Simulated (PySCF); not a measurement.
# C₂H₆BFN₂: core binding energies at several levels of theory

Aim: compute the core binding energies of C₂H₆BFN₂ (`C=C(F)B(N)N`) at several levels, and see how far they spread and what each costs.

Programs: PySCF 2.14.0, with density-fitted response routines of our own. Each step states its level of theory. These are calculated values for one molecule in the gas phase, unless marked as measured. Atoms are numbered from 0 throughout.

### Step 1. The starting structure

12 atoms, charge 0, multiplicity 1; geometry from: PBE0-D3(BJ)/def2-SVP.

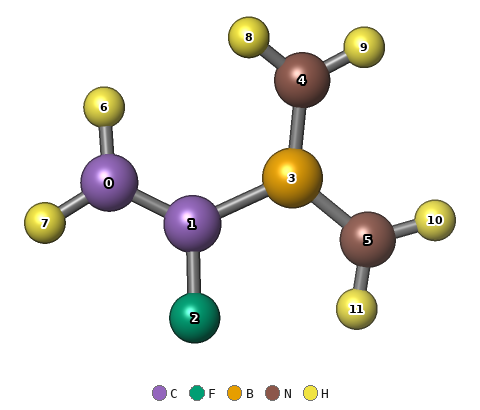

The starting geometry (carbon purple, fluorine teal, boron amber, nitrogen brown, hydrogen yellow), atoms numbered; sticks join atoms by distance.

### Step 2. X-ray photoelectron lines: SCAN, X2C

What the job is given:

```
{"job": {"kind": "xps"}, "charge": 0, "multiplicity": 1}
C      1.844899     0.759932    -0.427493
C      0.731714     0.101981    -0.753472
F      0.637868    -0.398037    -2.007431
B     -0.533365    -0.213474     0.149097
N     -0.664162     0.388435     1.420819
N     -1.471350    -1.118022    -0.386977
H      1.970993     1.163231     0.578191
H      2.655657     0.899754    -1.146962
H     -0.039269     1.107780     1.750626
H     -1.451140     0.228373     2.032754
H     -2.318753    -1.414280     0.074190
H     -1.320154    -1.532612    -1.295582
```

Level: delta-SCF UKS SCAN, pcX-2 on the ionised atom, pcseg-1 elsewhere, spin-free X2C.

Started as:

```console
$ OMP_NUM_THREADS=1 python probes_run.py task.json out
```

One launch serves the whole session: the jobs run in the order shown.

The program printed:

```text
ground state, core basis on atom 0 (C), 145 functions
  cycle   1  E = -314.00335634  |g| = 6.83e-01
  cycle   2  E = -313.92654753  |g| = 9.10e-01
  cycle   3  E = -314.09976476  |g| = 1.09e-01
  cycle   4  E = -314.10236391  |g| = 3.49e-02
  cycle   5  E = -314.10260144  |g| = 1.53e-02
  cycle   6  E = -314.10265038  |g| = 4.85e-03
  cycle   7  E = -314.10265620  |g| = 3.14e-03
  cycle   8  E = -314.10265788  |g| = 4.78e-04
  E(ground) = -314.11134548 Eh
hole in C 1s of atom 0
  cycle   1  E = -302.86919982  |g| = 1.51e+00
  cycle   2  E = -301.12189352  |g| = 2.09e+00
  cycle   3  E = -303.11862100  |g| = 8.08e-01
  cycle   4  E = -303.39594978  |g| = 3.22e-01
  cycle   5  E = -303.43345421  |g| = 1.49e-01
  cycle   6  E = -303.44165331  |g| = 6.76e-02
  cycle   7  E = -303.44375894  |g| = 2.53e-02
  cycle   8  E = -303.44408493  |g| = 8.18e-03
  cycle   9  E = -303.44412312  |g| = 4.43e-03
  cycle  10  E = -303.44413365  |g| = 2.13e-03
  cycle  11  E = -303.44413812  |g| = 1.15e-03
  cycle  12  E = -303.44413871  |g| = 6.17e-04
  cycle  13  E = -303.44413918  |g| = 1.35e-04
  E(ion) = -303.45286095 Eh   <S^2> = 0.7819   hole on atom = 1.000   binding energy = 290.032 eV
ground state, core basis on atom 1 (C), 145 functions
  cycle   1  E = -314.10551765  |g| = 6.11e-02
  cycle   2  E = -314.10497668  |g| = 5.23e-02
  cycle   3  E = -314.10513962  |g| = 4.55e-02
  cycle   4  E = -314.10567275  |g| = 4.74e-03
  cycle   5  E = -314.10567770  |g| = 1.41e-03
  cycle   6  E = -314.10567744  |g| = 2.75e-04
  E(ground) = -314.11465475 Eh
hole in C 1s of atom 1
  cycle   1  E = -302.80584730  |g| = 1.50e+00
  cycle   2  E = -299.54562060  |g| = 2.71e+00
  cycle   3  E = -302.68679666  |g| = 1.28e+00
  cycle   4  E = -303.25832107  |g| = 5.27e-01
  cycle   5  E = -303.34233616  |g| = 2.51e-01
  cycle   6  E = -303.36232777  |g| = 1.31e-01
  cycle   7  E = -303.37004873  |g| = 4.45e-02
  cycle   8  E = -303.37107661  |g| = 1.66e-02
  cycle   9  E = -303.37129925  |g| = 9.10e-03
  cycle  10  E = -303.37141584  |g| = 6.37e-03
  cycle  11  E = -303.37152630  |g| = 3.97e-03
  cycle  12  E = -303.37158645  |g| = 2.57e-03
  cycle  13  E = -303.37159541  |g| = 7.69e-04
  cycle  14  E = -303.37159533  |g| = 3.10e-04
  E(ion) = -303.38079771 Eh   <S^2> = 0.8515   hole on atom = 1.000   binding energy = 292.083 eV
ground state, core basis on atom 2 (F), 145 functions
  cycle   1  E = -314.14612588  |g| = 1.18e-01
  cycle   2  E = -314.14505888  |g| = 8.35e-02
  cycle   3  E = -314.14480303  |g| = 8.63e-02
  cycle   4  E = -314.14636430  |g| = 1.13e-02
  cycle   5  E = -314.14639530  |g| = 7.69e-04
  cycle   6  E = -314.14639506  |g| = 3.16e-04
  E(ground) = -314.15703139 Eh
hole in F 1s of atom 2
  cycle   1  E = -287.79707285  |g| = 2.58e+00
  cycle   2  E = -285.88905171  |g| = 2.67e+00
  cycle   3  E = -287.84136149  |g| = 1.26e+00
  cycle   4  E = -288.64194640  |g| = 3.46e-01
  cycle   5  E = -288.65743787  |g| = 2.52e-01
  cycle   6  E = -288.68978096  |g| = 8.96e-02
  cycle   7  E = -288.69349129  |g| = 1.92e-02
  cycle   8  E = -288.69366902  |g| = 4.49e-03
  cycle   9  E = -288.69368051  |g| = 1.44e-03
  cycle  10  E = -288.69368429  |g| = 9.90e-04
  cycle  11  E = -288.69368585  |g| = 8.63e-04
  cycle  12  E = -288.69368817  |g| = 6.78e-04
  cycle  13  E = -288.69369367  |g| = 4.15e-04
  E(ion) = -288.71112630 Eh   <S^2> = 0.7586   hole on atom = 1.000   binding energy = 692.418 eV
ground state, core basis on atom 3 (B), 145 functions
  cycle   1  E = -314.09604735  |g| = 8.31e-02
  cycle   2  E = -314.09437876  |g| = 1.23e-01
  cycle   3  E = -314.09678866  |g| = 1.94e-02
  cycle   4  E = -314.09681564  |g| = 1.30e-02
  cycle   5  E = -314.09686326  |g| = 3.39e-03
  cycle   6  E = -314.09686538  |g| = 3.44e-04
  E(ground) = -314.10629454 Eh
hole in B 1s of atom 3
  cycle   1  E = -306.49879711  |g| = 1.18e+00
  cycle   2  E = -305.40467490  |g| = 1.75e+00
  cycle   3  E = -306.77517425  |g| = 4.82e-01
  cycle   4  E = -306.86259091  |g| = 2.64e-01
  cycle   5  E = -306.89127000  |g| = 1.21e-01
  cycle   6  E = -306.89851163  |g| = 4.82e-02
  cycle   7  E = -306.89947333  |g| = 1.76e-02
  cycle   8  E = -306.89962556  |g| = 8.27e-03
  cycle   9  E = -306.89966939  |g| = 6.56e-03
  cycle  10  E = -306.89970543  |g| = 2.87e-03
  cycle  11  E = -306.89972734  |g| = 1.71e-03
  cycle  12  E = -306.89973408  |g| = 1.57e-03
  cycle  13  E = -306.89974045  |g| = 1.26e-03
  cycle  14  E = -306.89974941  |g| = 1.19e-03
  cycle  15  E = -306.89976384  |g| = 9.88e-04
  cycle  16  E = -306.89977406  |g| = 7.05e-04
  cycle  17  E = -306.89977203  |g| = 4.86e-04
  E(ion) = -306.91089897 Eh   <S^2> = 0.7911   hole on atom = 1.000   binding energy = 195.797 eV
ground state, core basis on atom 4 (N), 145 functions
  cycle   1  E = -314.11449250  |g| = 7.28e-02
  cycle   2  E = -314.11444701  |g| = 2.03e-02
  cycle   3  E = -314.11433222  |g| = 3.05e-02
  cycle   4  E = -314.11453088  |g| = 2.55e-03
  cycle   5  E = -314.11453230  |g| = 5.06e-04
  cycle   6  E = -314.11453088  |g| = 2.11e-04
  E(ground) = -314.12088400 Eh
hole in N 1s of atom 4
  cycle   1  E = -298.54369381  |g| = 1.86e+00
  cycle   2  E = -297.60341941  |g| = 2.14e+00
  cycle   3  E = -299.11601738  |g| = 5.24e-01
  cycle   4  E = -299.19231928  |g| = 3.15e-01
  cycle   5  E = -299.22964727  |g| = 1.06e-01
  cycle   6  E = -299.23418627  |g| = 3.58e-02
  cycle   7  E = -299.23476238  |g| = 1.30e-02
  cycle   8  E = -299.23483223  |g| = 7.89e-03
  cycle   9  E = -299.23486757  |g| = 1.61e-03
  cycle  10  E = -299.23486954  |g| = 7.48e-04
  cycle  11  E = -299.23487052  |g| = 1.38e-04
  E(ion) = -299.24100940 Eh   <S^2> = 0.7635   hole on atom = 1.000   binding energy = 404.902 eV
```

Run time: 36 s. Hardware: 1 thread of Arm Neoverse V2, shared host; peak memory 0.5 GiB.

The holes in one table. −ε is the ground-state orbital energy:

| hole | stands for | environment | ΔSCF (eV) | −ε (eV) | ⟨S²⟩ |
| --- | --- | --- | --- | --- | --- |
| C1s on C0 | C0 | terminal =CH2 carbon | 290.03 | 273.3 | 0.782 |
| C1s on C1 | C1 | fully substituted alkene carbon bonded to F | 292.08 (doubtful) | 275.1 | 0.851 |
| F1s on F2 | F2 | vinylic fluorine | 692.42 | 666.6 | 0.759 |
| B1s on B3 | B3 | boron bonded to C, 2 N | 195.80 | 179.8 | 0.791 |
| N1s on N4 | N4, N5 | nitrogen bonded to B, 2 H | 404.90 | 385.6 | 0.764 |

Each hole run stands for the others of its class of like atoms.

Doubtful: the ion did not converge, its hole moved, or its ⟨S²⟩ is well above 0.75.

### Step 3. X-ray photoelectron lines: B3LYP, X2C

Settings changed since step 2:

```diff
@@ -1,2 +1,2 @@
-{"job": {"kind": "xps"}, "charge": 0, "multiplicity": 1}
+{"job": {"kind": "xps", "xc": "B3LYP"}, "charge": 0, "multiplicity": 1}
 C      1.844899     0.759932    -0.427493
```

With the program's defaults for keys left out, this is: delta-SCF UKS B3LYP, pcX-2 on the ionised atom, pcseg-1 elsewhere, spin-free X2C.

The program printed:

```text
ground state, core basis on atom 0 (C), 145 functions
  cycle   1  E = -314.15829641  |g| = 6.28e-01
  cycle   2  E = -314.10936372  |g| = 8.12e-01
  cycle   3  E = -314.23924955  |g| = 8.94e-02
  cycle   4  E = -314.24104801  |g| = 2.96e-02
  cycle   5  E = -314.24123592  |g| = 1.21e-02
  cycle   6  E = -314.24126835  |g| = 3.09e-03
  cycle   7  E = -314.24126958  |g| = 1.18e-03
  cycle   8  E = -314.24127101  |g| = 1.86e-04
  E(ground) = -314.24111353 Eh
hole in C 1s of atom 0
  cycle   1  E = -303.00981930  |g| = 1.51e+00
  cycle   2  E = -301.55237241  |g| = 2.05e+00
  cycle   3  E = -303.32801437  |g| = 7.23e-01
  cycle   4  E = -303.54146729  |g| = 2.82e-01
  cycle   5  E = -303.57137522  |g| = 1.11e-01
  cycle   6  E = -303.57598912  |g| = 4.50e-02
  cycle   7  E = -303.57686923  |g| = 9.22e-03
  cycle   8  E = -303.57691729  |g| = 3.28e-03
  cycle   9  E = -303.57692638  |g| = 1.80e-03
  cycle  10  E = -303.57692999  |g| = 9.92e-04
  cycle  11  E = -303.57693097  |g| = 4.48e-04
  E(ion) = -303.57681076 Eh   <S^2> = 0.7666   hole on atom = 1.000   binding energy = 290.190 eV
ground state, core basis on atom 1 (C), 145 functions
  cycle   1  E = -314.24403652  |g| = 4.72e-02
  cycle   2  E = -314.24384100  |g| = 3.95e-02
  cycle   3  E = -314.24407380  |g| = 2.04e-02
  cycle   4  E = -314.24416232  |g| = 4.24e-03
  cycle   5  E = -314.24416661  |g| = 6.29e-04
  cycle   6  E = -314.24416642  |g| = 1.20e-04
  E(ground) = -314.24405346 Eh
hole in C 1s of atom 1
  cycle   1  E = -302.94965838  |g| = 1.51e+00
  cycle   2  E = -299.86148524  |g| = 2.68e+00
  cycle   3  E = -303.06766358  |g| = 1.04e+00
  cycle   4  E = -303.43811016  |g| = 4.24e-01
  cycle   5  E = -303.49815858  |g| = 1.56e-01
  cycle   6  E = -303.50494384  |g| = 7.37e-02
  cycle   7  E = -303.50725043  |g| = 1.53e-02
  cycle   8  E = -303.50738164  |g| = 6.30e-03
  cycle   9  E = -303.50741800  |g| = 3.06e-03
  cycle  10  E = -303.50743704  |g| = 2.07e-03
  cycle  11  E = -303.50745135  |g| = 9.22e-04
  cycle  12  E = -303.50745438  |g| = 4.80e-04
  E(ion) = -303.50739826 Eh   <S^2> = 0.7820   hole on atom = 1.000   binding energy = 292.159 eV
ground state, core basis on atom 2 (F), 145 functions
  cycle   1  E = -314.29042464  |g| = 8.40e-02
  cycle   2  E = -314.29011655  |g| = 5.83e-02
  cycle   3  E = -314.29036096  |g| = 4.09e-02
  cycle   4  E = -314.29060241  |g| = 4.04e-03
  cycle   5  E = -314.29060500  |g| = 6.44e-04
  cycle   6  E = -314.29060629  |g| = 1.13e-04
  E(ground) = -314.29041841 Eh
hole in F 1s of atom 2
  cycle   1  E = -287.95369195  |g| = 2.60e+00
  cycle   2  E = -287.36127639  |g| = 2.36e+00
  cycle   3  E = -288.56100889  |g| = 7.83e-01
  cycle   4  E = -288.77275710  |g| = 4.21e-01
  cycle   5  E = -288.85062210  |g| = 1.07e-01
  cycle   6  E = -288.85573291  |g| = 4.40e-02
  cycle   7  E = -288.85659194  |g| = 9.07e-03
  cycle   8  E = -288.85663283  |g| = 2.45e-03
  cycle   9  E = -288.85663767  |g| = 6.68e-04
  cycle  10  E = -288.85663808  |g| = 4.81e-04
  E(ion) = -288.85651038 Eh   <S^2> = 0.7549   hole on atom = 1.000   binding energy = 692.092 eV
ground state, core basis on atom 3 (B), 145 functions
  cycle   1  E = -314.23747741  |g| = 5.08e-02
  cycle   2  E = -314.23713300  |g| = 6.17e-02
  cycle   3  E = -314.23772286  |g| = 1.08e-02
  cycle   4  E = -314.23774040  |g| = 4.06e-03
  cycle   5  E = -314.23774301  |g| = 9.63e-04
  cycle   6  E = -314.23774386  |g| = 1.49e-04
  E(ground) = -314.23747327 Eh
hole in B 1s of atom 3
  cycle   1  E = -306.62460106  |g| = 1.18e+00
  cycle   2  E = -305.97835749  |g| = 1.53e+00
  cycle   3  E = -306.95841589  |g| = 3.73e-01
  cycle   4  E = -307.01346040  |g| = 1.83e-01
  cycle   5  E = -307.02861511  |g| = 6.86e-02
  cycle   6  E = -307.03085071  |g| = 1.96e-02
  cycle   7  E = -307.03100585  |g| = 7.06e-03
  cycle   8  E = -307.03102701  |g| = 2.11e-03
  cycle   9  E = -307.03103026  |g| = 1.33e-03
  cycle  10  E = -307.03103127  |g| = 5.82e-04
  cycle  11  E = -307.03103225  |g| = 1.41e-04
  E(ion) = -307.03079928 Eh   <S^2> = 0.7605   hole on atom = 1.000   binding energy = 196.104 eV
ground state, core basis on atom 4 (N), 145 functions
  cycle   1  E = -314.25200065  |g| = 5.29e-02
  cycle   2  E = -314.25197172  |g| = 1.93e-02
  cycle   3  E = -314.25194814  |g| = 2.23e-02
  cycle   4  E = -314.25205026  |g| = 2.02e-03
  cycle   5  E = -314.25205148  |g| = 2.50e-04
  E(ground) = -314.25185270 Eh
hole in N 1s of atom 4
  cycle   1  E = -298.69078306  |g| = 1.87e+00
  cycle   2  E = -298.32291426  |g| = 1.91e+00
  cycle   3  E = -299.34172784  |g| = 3.04e-01
  cycle   4  E = -299.35888415  |g| = 1.91e-01
  cycle   5  E = -299.37453892  |g| = 2.81e-02
  cycle   6  E = -299.37485206  |g| = 8.87e-03
  cycle   7  E = -299.37489392  |g| = 1.98e-03
  cycle   8  E = -299.37489476  |g| = 1.72e-03
  cycle   9  E = -299.37489642  |g| = 4.33e-04
  E(ion) = -299.37463741 Eh   <S^2> = 0.7578   hole on atom = 1.000   binding energy = 404.830 eV
```

Run time: 36 s. Hardware: 1 thread of Arm Neoverse V2, shared host; peak memory 0.55 GiB.

The holes in one table. −ε is the ground-state orbital energy:

| hole | stands for | environment | ΔSCF (eV) | −ε (eV) | ⟨S²⟩ |
| --- | --- | --- | --- | --- | --- |
| C1s on C0 | C0 | terminal =CH2 carbon | 290.19 | 276.7 | 0.767 |
| C1s on C1 | C1 | fully substituted alkene carbon bonded to F | 292.16 | 278.4 | 0.782 |
| F1s on F2 | F2 | vinylic fluorine | 692.09 | 672.0 | 0.755 |
| B1s on B3 | B3 | boron bonded to C, 2 N | 196.10 | 183.4 | 0.760 |
| N1s on N4 | N4, N5 | nitrogen bonded to B, 2 H | 404.83 | 389.3 | 0.758 |

Each hole run stands for the others of its class of like atoms.

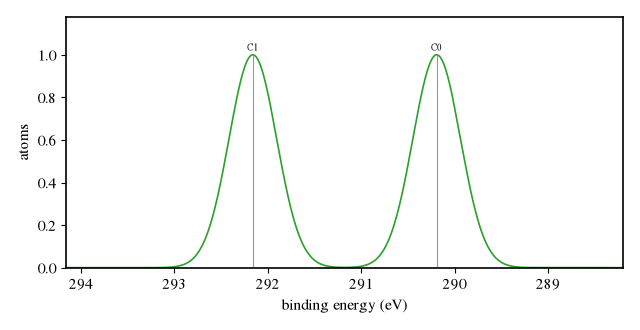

The C1s photoelectron lines, weighted by the number of atoms. Lines are broadened to a width of 0.60 eV (Gaussian).

(Part 1 of 4 ends here.)
